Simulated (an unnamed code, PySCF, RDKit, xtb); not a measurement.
# Solving CN, step by step

Task: start from the formula CN (odd number of electrons), draw up candidate structures, narrow them down in stages, and characterise the one that lies lowest at 298.15 K.

Plan: many cheap relaxations first (GFN2-xTB), then density-functional screening, relaxation at B3LYP-D3(BJ)/def2-SVP, vibrations and a final energy. The numbers are computed, not measured.

## (1) Drawing up candidates

A program enumerates the bonding patterns with one Lewis structure each (two rings at most, one unusual centre or charged pair), with their diastereomers. O–O, O–halogen and N–halogen bonds and N–N–N chains are not drawn. That gives 1 candidate.

| label | SMILES | spin |
| --- | --- | --- |
| c391 | [C]#N | doublet |

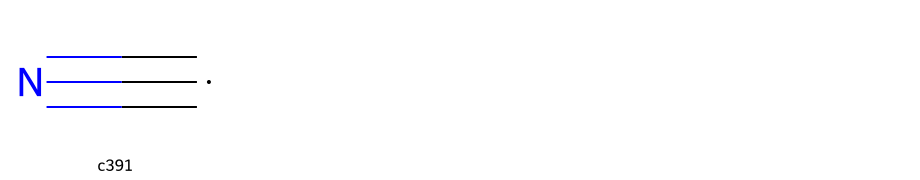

Structural formulas of the candidates.

Candidates are built by distance geometry, with a force field where one applies, in up to four conformers (letters a to d). 2 starts with atoms placed at random are added, to find patterns that the rules miss.

## (2) Search with GFN2-xTB

All 3 starts are relaxed the same way. One of them, c391a (enumerated, embedded by distance geometry and MMFF94), in full:

start.xyz reads:

```xyz
2
c391a
C     -3.172735     0.946072    -1.701066
N     -3.506765    -0.482316    -1.790914
```

Command:

```console
xtb start.xyz --gfn 2 --opt --uhf 1
```

Log, cut to the lines that bear on the results:

```text
* xtb version 6.7.1
[...]
          :  # basis functions                   8          :
[...]
          :  # electrons                         9          :
[...]
          :  Hamiltonian                  GFN2-xTB          :
[...]
          :  net charge                          0          :
          :  unpaired electrons                  1          :
[...]
   *** convergence criteria satisfied after 16 iterations ***
[...]
   *** GEOMETRY OPTIMIZATION CONVERGED AFTER 7 ITERATIONS ***
[...]
   *** convergence criteria satisfied after 3 iterations ***
[...]
         ::                     SUMMARY                     ::
         :::::::::::::::::::::::::::::::::::::::::::::::::::::
         :: total energy              -4.895973722208 Eh    ::
         :: gradient norm              0.000739683822 Eh/a0 ::
         :: HOMO-LUMO gap              4.680607991046 eV    ::
         ::.................................................::
         :: SCC energy                -5.004408904234 Eh    ::
         :: -> isotropic ES           -0.001261806740 Eh    ::
         :: -> anisotropic ES          0.001393006219 Eh    ::
         :: -> anisotropic XC          0.011745250670 Eh    ::
         :: -> dispersion             -0.000304267111 Eh    ::
         :: repulsion energy           0.108435182026 Eh    ::
         :: add. restraining           0.000000000000 Eh    ::
         :: total charge              -0.000000000000 e     ::
         :::::::::::::::::::::::::::::::::::::::::::::::::::::
[...]
         5        1.0000           -0.4287296             -11.6663 (HOMO)
         6                         -0.2567204              -6.9857 (LUMO)
[...]
     #   Z          covCN         q      C6AA      α(0)
     1   6 C        0.910     0.039    34.291     9.800
     2   7 N        0.910    -0.039    22.002     6.784
[...]
     #   Z sym  total        # sym  WBO       # sym  WBO       # sym  WBO
 ---------------------------------------------------------------------------
     1   6 C    3.229 --     2 N    3.229
     2   7 N    3.229 --     1 C    3.229
 ---------------------------------------------------------------------------
[...]
molecular dipole:
                 x           y           z       tot (Debye)
 q only:        0.019       0.081       0.005
   full:        0.054       0.229       0.014       0.599
molecular quadrupole (traceless):
[...]
          | TOTAL ENERGY               -4.895973722208 Eh   |
          | GRADIENT NORM               0.000739683822 Eh/α |
          | HOMO-LUMO GAP               4.680607991046 eV   |
           -------------------------------------------------
[...]
```

## (3) Distinct minima at GFN2-xTB

3 of the 3 relaxations converged; 2 ended on a minimum already found. 1 distinct structure remains:

| label | start | SMILES after | spin | energy (kcal/mol) |
| --- | --- | --- | --- | --- |
| c895 | random and drawn | [C]#N | doublet | 0.0 |

GFN2-xTB has no spin polarisation, so it can't rank spin states and is rough for open shells.

## (4) Single points on the low minima

A choice of the minima (the low ones first, few conformers of a pattern, up to a cap) and the lowest that fell apart get a single point at r2SCAN-D4/def2-SVP on the tight-binding geometry, and one at HF/STO-3G for comparison. The first, c895:

input.yaml reads:

```yaml
crystal:
  periodic: [false, false, false]
  atoms:
    - {symbol: C, position_ang: [-0.415215, 0.956837, -0.377792]}
    - {symbol: "N", position_ang: [-0.308575, -0.051997, 0.132892]}
basis:
  gaussian: {orbitals: def2-SVP}
magnetization: {spin_polarized: true, initial_magnetization: 1}
hamiltonian: {xc: r2scan, dispersion: d4}
scf: {lower_state_search: "off"}
```

Command:

```console
dft run input.yaml --threads 1 --pin off --max-ram 2610MiB --events-out events.jsonl --progress --plain --runs-dir runs
```

Log, cut to the lines that bear on the results:

```text
Warning: RAYON_NUM_THREADS=1 ignored (pool sized by the plan → 1); use --threads N
Functional definition: r2SCAN
  name "r2SCAN"
[...]
330 factors; their error is unknown
[...]
mean field -2519.33798691 eV, -92.5839633504 hartree, gradient 7.4e-7 eV, S^2 0.763749; 0 other end points of the search recorded, 0 dependent functions left out
reference -2519.33799090 eV, -92.5839634971 hartree; 7, 6 occupied and 21, 22 virtual orbitals, 330 factors
Total energy: -2519.34069246 eV, -92.5840627773 hartree
Checks for a lower state left out: stability, starts, cluster_reference, orbital_swaps, neighbouring_geometries, increment
```

It took 1.7 s on 1 thread of AMD EPYC (Zen 3), shared host.

Relative energies in kcal/mol, each column from its lowest structure that stays in one piece:

| label | SMILES | spin | GFN2-xTB | HF/STO-3G | r2SCAN-D4/def2-SVP |
| --- | --- | --- | --- | --- | --- |
| c895 | [C]#N | doublet | 0.0 | 0.0 | 0.0 |

## (5) Third filter: density-functional geometries

1 candidate is relaxed at B3LYP-D3(BJ)/def2-SVP (chosen among the lowest in one piece). The first, c895:

Edit input.yaml of step 4 so:

```diff
@@ -8,3 +8,3 @@
 magnetization: {spin_polarized: true, initial_magnetization: 1}
-hamiltonian: {xc: r2scan, dispersion: d4}
-scf: {lower_state_search: "off"}
+hamiltonian: {xc: {name: B3LYP}, dispersion: d3bj}
+relax: {f_tol: 0.003}
```

Command:

```console
dft run input.yaml --threads 1 --pin off --max-ram 2610MiB --events-out events.jsonl --progress --plain --runs-dir runs
```

Log, cut to the lines that bear on the results:

```text
Warning: RAYON_NUM_THREADS=1 ignored (pool sized by the plan → 1); use --threads N
[...]
Functional definition: B3LYP
  name "B3LYP"
[...]
323 factors; integrals over basis functions are off by at most 1.8e-4 eV
[...]
mean field -2520.74841299 eV, -92.6357955527 hartree, gradient 2.3e-5 eV, S^2 0.757997; 1 other end points of the search recorded, 0 dependent functions left out
[...]
reference -2520.74853922 eV, -92.6358001917 hartree; 7, 6 occupied and 21, 22 virtual orbitals, 323 factors
relax step   1: F+E_penalty+E_count = -2520.77463367 eV  Δ(F+E_penalty+E_count) = +0.000e0 eV  max|allowed force component| = 3.912e0 eV/Å  Δτ_max = 0.0000 Å  (39 SCF iters, accepted)
[...]
relax step   4: F+E_penalty+E_count = -2520.84816903 eV  Δ(F+E_penalty+E_count) = -5.157e-7 eV  max|allowed force component| = 7.834e-3 eV/Å  Δτ_max = 0.0001 Å  (23 SCF iters, accepted)
[...]
relax step   5: F+E_penalty+E_count = -2520.84816938 eV  Δ(F+E_penalty+E_count) = -3.444e-7 eV  max|allowed force component| = 1.401e-5 eV/Å  Δτ_max = 0.0000 Å  (22 SCF iters, accepted)
323 factors; integrals over basis functions are off by at most 2.3e-4 eV
mean field -2520.82195254 eV, -92.6384980814 hartree, gradient 1.6e-5 eV, S^2 0.758487; 2 other end points of the search recorded, 0 dependent functions left out
[...]
reference -2520.82207786 eV, -92.6385026867 hartree; 7, 6 occupied and 21, 22 virtual orbitals, 323 factors
Total energy: -2520.84829469 eV, -92.6394661375 hartree
Atom 0 at    -0.416845     0.972253    -0.385596 Å, force     0.000001    -0.000014     0.000007 eV/Å
Atom 1 at    -0.306945    -0.067413     0.140696 Å, force    -0.000001     0.000014    -0.000007 eV/Å
Dipole moment:    -0.024932     0.235860    -0.119395 e Å
```

Run time: 8.4 s. Hardware: 1 thread of AMD EPYC (Zen 3), shared host.

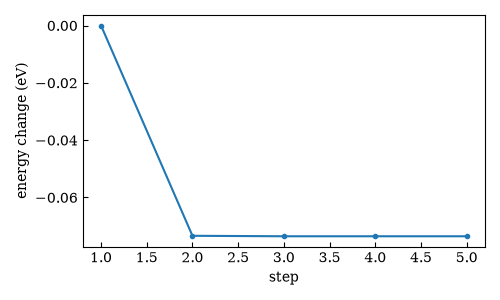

Energy along the run, all evaluated steps.

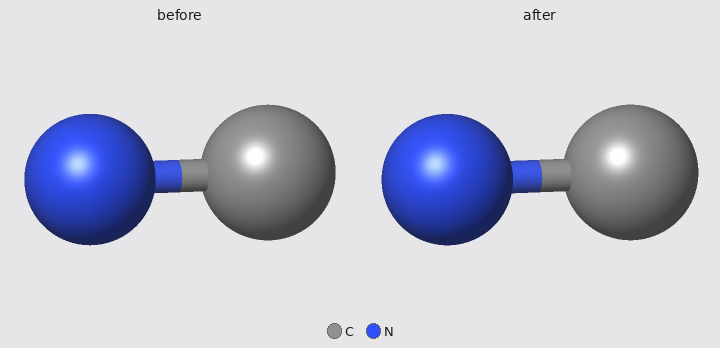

Before and after, at one scale.

After the run. Bond lengths: C1–N2 1.170 Å.

## (6) The relaxed candidates

| label | spin | r2SCAN-D4/def2-SVP (kcal/mol) | B3LYP-D3(BJ)/def2-SVP, relaxed (kcal/mol) | time |
| --- | --- | --- | --- | --- |
| c895 | doublet | 0.0 | 0.0 | 8.4 s |

## (7) Are they minima? Harmonic frequencies

The lowest few in one piece go on as finalists. Harmonic vibrations at B3LYP-D3(BJ)/def2-SVP test each finalist and give the zero-point energy and the thermal terms. The first, c895:

input.yaml reads:

```yaml
crystal:
  periodic: [false, false, false]
  atoms:
    - {symbol: C, position_ang: [0.000000, 0.000000, -0.585228]}
    - {symbol: "N", position_ang: [0.000000, 0.000000, 0.585228]}
basis:
  gaussian: {orbitals: def2-SVP}
magnetization: {spin_polarized: true, initial_magnetization: 1}
hamiltonian: {xc: {name: B3LYP}, dispersion: d3bj}
scf: {lower_state_search: "off"}
phonons: {}
```

Command:

```console
dft run input.yaml --threads 1 --pin off --max-ram 2610MiB --events-out events.jsonl --progress --plain --runs-dir runs
```

Log, cut to the lines that bear on the results:

```text
Warning: RAYON_NUM_THREADS=1 ignored (pool sized by the plan → 1); use --threads N
[... 2 set-up lines as earlier in the session ...]
[...]
323 factors; integrals over basis functions are off by at most 2.3e-4 eV
[...]
mean field -2520.82195255 eV, -92.6384980816 hartree, gradient 2.8e-6 eV, S^2 0.758487; 0 other end points of the search recorded, 0 dependent functions left out
[...]
reference -2520.82207786 eV, -92.6385026869 hartree; 7, 6 occupied and 21, 22 virtual orbitals, 323 factors
[...]
323 factors; integrals over basis functions are off by at most 2.3e-4 eV
mean field -2520.82195255 eV, -92.6384980816 hartree, gradient 2.2e-7 eV, S^2 0.758487; 0 other end points of the search recorded, 0 dependent functions left out
[...]
reference -2520.82207786 eV, -92.6385026869 hartree; 7, 6 occupied and 21, 22 virtual orbitals, 323 factors
[...]
323 factors; integrals over basis functions are off by at most 2.3e-4 eV
[...]
mean field -2520.82160164 eV, -92.6384851859 hartree, gradient 1.8e-6 eV, S^2 0.758523; 0 other end points of the search recorded, 0 dependent functions left out
[...]
reference -2520.82172689 eV, -92.6384897889 hartree; 7, 6 occupied and 21, 22 virtual orbitals, 323 factors
[...]
323 factors; integrals over basis functions are off by at most 2.3e-4 eV
[...]
mean field -2520.82159788 eV, -92.6384850479 hartree, gradient 1.5e-6 eV, S^2 0.758450; 0 other end points of the search recorded, 0 dependent functions left out
[...]
reference -2520.82172326 eV, -92.6384896554 hartree; 7, 6 occupied and 21, 22 virtual orbitals, 323 factors
Total energy: -2520.84829470 eV, -92.6394661377 hartree
Atom 0 at     0.000000     0.000000    -0.585228 Å, force     0.000000     0.000000     0.000158 eV/Å
Atom 1 at     0.000000     0.000000     0.585228 Å, force    -0.000000    -0.000000    -0.000158 eV/Å
Dipole moment:    -0.000000     0.000000    -0.265531 e Å
Vibrations: 2178.92 cm⁻¹, zero-point energy 0.135076 eV
Checks for a lower state left out: stability, starts, cluster_reference, orbital_swaps, neighbouring_geometries, increment
```

Wall time 12 s (1 thread of AMD EPYC (Zen 3), shared host).

## (8) Zero-point energy and free-energy terms

At 298.15 K and 1 atm, ideal gas, rigid rotor and harmonic oscillator:

| label | SMILES | spin | point group | lowest mode (cm⁻¹) | zero-point (kcal/mol) | G − E (kcal/mol) |
| --- | --- | --- | --- | --- | --- | --- |
| c895 | [C]#N | doublet | C∞v | 2179 | 3.1 | -9.2 |

## (9) The final energy

Single points at CCSD(T)/def2-QZVPP on the refined geometries decide the order.

c895, CCSD(T)/def2-QZVPP:

input.yaml reads:

```yaml
crystal:
  periodic: [false, false, false]
  atoms:
    - {symbol: C, position_ang: [0.000000, 0.000000, -0.585228]}
    - {symbol: N, position_ang: [0.000000, 0.000000, 0.585228]}
basis:
  gaussian:
    orbitals: def2-QZVPP.json
magnetization:
  spin_polarized: true
  initial_magnetization: 1
correlation:
  method: ccsd_t
  frozen_orbitals: {C: 1, "N": 1}
scf:
  omitted_lower_state_checks: [cluster_reference]
```

The basis set def2-QZVPP is read from a file made from the Basis Set Exchange's data (not shown).

Command:

```console
dft run input.yaml --threads 1 --pin off --max-ram 2610MiB --events-out events.jsonl --progress --plain --runs-dir runs
```

Log, cut to the lines that bear on the results:

```text
Warning: RAYON_NUM_THREADS=1 ignored (pool sized by the plan → 1); use --threads N
Functional definition: HF
  name "HF"
[...]
710 factors; integrals over basis functions are off by at most 8.6e-4 eV
[...]
mean field -2510.03579203 eV, -92.2421139937 hartree, gradient 1.2e-6 eV, S^2 1.154838; 5 other end points of the search recorded, 0 dependent functions left out
2 core orbitals not correlated: weight in the atoms' cores, before any rotation towards them, 1.000 or more for the frozen orbitals, at most 0.000 for the correlated occupied ones
reference -2510.03579203 eV, -92.2421139937 hartree; 5, 4 occupied and 107, 108 virtual orbitals, 710 factors
second order -7.97132969 eV of doubles, -0.00000000 eV of singles
cycle   1  -7.91813168 eV  change    5.3e-2 eV  update   1.2e-1
[...]
cycle  16  -8.92247661 eV  change    5.7e-6 eV  update   9.5e-7
perturbative correction -0.54368408 eV, -0.0199800215 hartree
Total energy: -2519.50195272 eV, -92.5899889829 hartree
Checks for a lower state left out: cluster_reference
```

It took 30 s on 1 thread of AMD EPYC (Zen 3), shared host; peak memory 0.69 GiB.

The reference is strongly spin-contaminated for c895 (⟨S²⟩ 1.15), so the correlated energies there are unreliable.

## (10) Putting it together

Energies in kcal/mol from c895; G adds the thermal terms to the CCSD(T)/def2-QZVPP energy. The columns left of the relaxed level are at the tight-binding geometries.

| label | SMILES | spin | GFN2-xTB | HF/STO-3G | r2SCAN-D4/def2-SVP | B3LYP-D3(BJ)/def2-SVP | HF/def2-QZVPP | MP2/def2-QZVPP | CCSD(T)/def2-QZVPP | G | share at equilibrium | T1 |
| --- | --- | --- | --- | --- | --- | --- | --- | --- | --- | --- | --- | --- |
| c895 | [C]#N | doublet | 0.0 | 0.0 | 0.0 | 0.0 | 0.0 | 0.0 | 0.0 | 0.0 | 100.0 % | 0.089 |

Lowest found: c895, `[C]#N`, a doublet of point group C∞v. Bond lengths: C1–N2 1.170 Å.

```xyz
2

C     0.0000    0.0000   -0.5852
N     0.0000    0.0000    0.5852
```

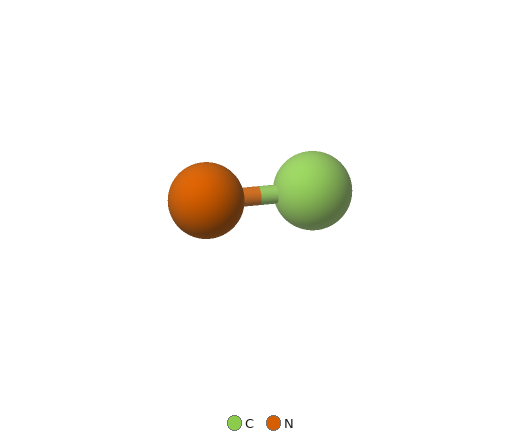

The lowest structure found, seen from a chosen angle (carbon green, nitrogen orange).

## (11) Density, orbitals and dipole (PBE0/def2-TZVPD)

input.yaml reads:

```yaml
basis:
  gaussian:
    orbitals: def2-TZVPD
crystal:
  periodic: [false, false, false]
  atoms:
    - {symbol: C, position_ang: [0.000000, 0.000000, -0.585228]}
    - {symbol: N, position_ang: [0.000000, 0.000000, 0.585228]}
magnetization:
  spin_polarized: true
  initial_magnetization: 1
hamiltonian:
  xc: pbe0
output:
  forces: true
  orbitals: {seedname: orbitals}
```

Command:

```console
dft run input.yaml --threads 1 --pin off --max-ram 2610MiB --events-out events.jsonl --progress --plain --runs-dir runs
```

Log, cut to the lines that bear on the results:

```text
Warning: RAYON_NUM_THREADS=1 ignored (pool sized by the plan → 1); use --threads N
Functional definition: PBE0
  name "PBE0"
[...]
353 factors; their error is unknown
[...]
mean field -2520.69156591 eV, -92.6337064609 hartree, gradient 1.9e-5 eV, S^2 0.763959; 1 other end points of the search recorded, 0 dependent functions left out
[...]
reference -2520.69158572 eV, -92.6337071892 hartree; 7, 6 occupied and 67, 68 virtual orbitals, 353 factors
Total energy: -2520.69158572 eV, -92.6337071892 hartree
Atom 0 at     0.000000     0.000000    -0.585228 Å, force     0.000000     0.000000     1.144826 eV/Å
Atom 1 at     0.000000     0.000000     0.585228 Å, force    -0.000000    -0.000000    -1.144826 eV/Å
Dipole moment:     0.000000     0.000000    -0.308614 e Å
```

It took 5.7 s on 1 thread of AMD EPYC (Zen 3), shared host.

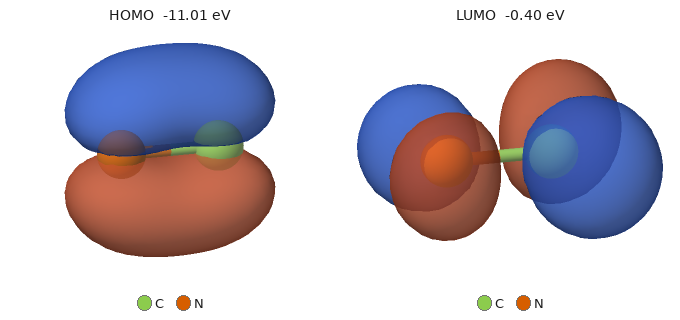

Frontier orbitals of this run (spin up), surfaces at ±0.2 Å^-3/2.

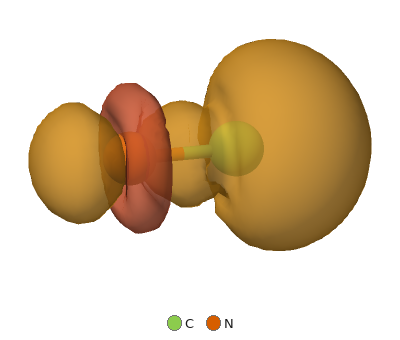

Spin density, surfaces at ±0.03 e/Å³.

## (12) Frequencies after a tight-binding relaxation (GFN2-xTB)

start.xyz reads:

```xyz
2
c895
C      0.000000     0.000000    -0.585228
N      0.000000     0.000000     0.585228
```

Command:

```console
xtb start.xyz --gfn 2 --ohess tight --uhf 1
```

Log, cut to the lines that bear on the results:

```text
* xtb version 6.7.1
[...]
          :  # basis functions                   8          :
[...]
          :  # electrons                         9          :
[...]
          :  Hamiltonian                  GFN2-xTB          :
[...]
          :  net charge                          0          :
          :  unpaired electrons                  1          :
[...]
   *** convergence criteria satisfied after 11 iterations ***
[...]
   *** GEOMETRY OPTIMIZATION CONVERGED AFTER 5 ITERATIONS ***
[...]
   *** convergence criteria satisfied after 3 iterations ***
[...]
         ::                     SUMMARY                     ::
         :::::::::::::::::::::::::::::::::::::::::::::::::::::
         :: total energy              -4.895973821273 Eh    ::
         :: gradient norm              0.000035684432 Eh/a0 ::
         :: HOMO-LUMO gap              4.682177085467 eV    ::
         ::.................................................::
         :: SCC energy                -5.004567021532 Eh    ::
         :: -> isotropic ES           -0.001259542363 Eh    ::
         :: -> anisotropic ES          0.001392535017 Eh    ::
         :: -> anisotropic XC          0.011745217420 Eh    ::
         :: -> dispersion             -0.000304267238 Eh    ::
         :: repulsion energy           0.108593200259 Eh    ::
         :: add. restraining           0.000000000000 Eh    ::
         :: total charge               0.000000000000 e     ::
         :::::::::::::::::::::::::::::::::::::::::::::::::::::
[...]
         5        1.0000           -0.4286793             -11.6650 (HOMO)
         6                         -0.2566125              -6.9828 (LUMO)
[...]
     #   Z          covCN         q      C6AA      α(0)
     1   6 C        0.910     0.039    34.291     9.800
     2   7 N        0.910    -0.039    22.003     6.784
[...]
molecular dipole:
                 x           y           z       tot (Debye)
 q only:       -0.000      -0.000      -0.084
   full:       -0.000      -0.000      -0.236       0.599
molecular quadrupole (traceless):
[...]
          | TOTAL ENERGY               -4.895973821274 Eh   |
          | TOTAL ENTHALPY             -4.887267743510 Eh   |
          | TOTAL FREE ENERGY          -4.909540625182 Eh   |
          | GRADIENT NORM               0.000035719837 Eh/α |
[...]
```

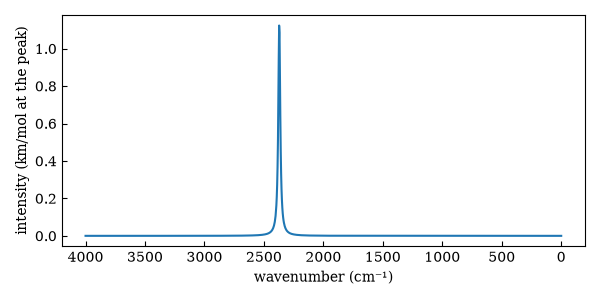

Harmonic infrared spectrum, unscaled, lines broadened by 10 cm⁻¹.

## (13) Electronic excitations (TD-PBE0/def2-SVPD)

mol.xyz reads:

```xyz
2
CN
C      0.000000     0.000000    -0.585228
N      0.000000     0.000000     0.585228
```

job.py reads:

```python
from pyscf import gto, dft, tdscf

mol = gto.Mole()
mol.atom = 'mol.xyz'
mol.spin = 1
mol.max_memory = 1860
mol.basis = 'def2-svpd'
mol.verbose = 3
mol.build()

mf = dft.UKS(mol)
mf.xc = 'pbe0'
mf = mf.density_fit(auxbasis='def2-universal-jkfit')
mf.max_cycle = 100
mf.grids.level = 2
mf.kernel()
if not mf.converged:
    mf = mf.newton().run(mf.mo_coeff, mf.mo_occ)

e_tot = mf.e_tot
print(f'total energy: {e_tot:.8f} hartree')

td = tdscf.TDA(mf)
td.nstates = 5
td.kernel()
td.analyze()
roots = td.e * 27.211386
osc = td.oscillator_strength()
print('state   eV      nm      f')
for i, (w, f) in enumerate(zip(roots, osc), 1):
    print('%3d %9.4f %8.1f %9.5f' % (i, w, 1239.842 / w, f))
```

Command:

```console
OMP_NUM_THREADS=1 python job.py
```

Log:

```text
WARN: HOMO -0.313630935998189 >= LUMO -0.313630935998189

converged SCF energy = -92.5291587714473  <S^2> = 0.7658902  2S+1 = 2.0158276
total energy: -92.52915877 hartree
Excitation energies (eV)
[1.50378268 1.50378268 3.37884231 6.4536625  6.95110958]

** Excitation energies and oscillator strengths **
state   eV      nm      f
  1    1.5038    824.5   0.00397
  2    1.5038    824.5   0.00397
  3    3.3788    366.9   0.03531
  4    6.4537    192.1   0.00393
  5    6.9511    178.4   0.00000
```

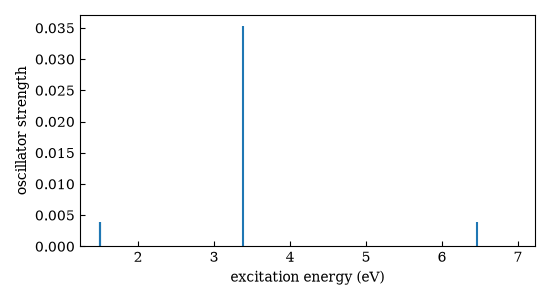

Vertical excitations as sticks.

The roots found:

| excited state | energy (eV) | strength |
| --- | --- | --- |
| 1 | 1.504 | 0.0040 |
| 2 | 1.504 | 0.0040 |
| 3 | 3.379 | 0.0353 |
| 4 | 6.454 | 0.0039 |
| 5 | 6.951 | 0.0000 |

(Part 1 of 2 ends here.)
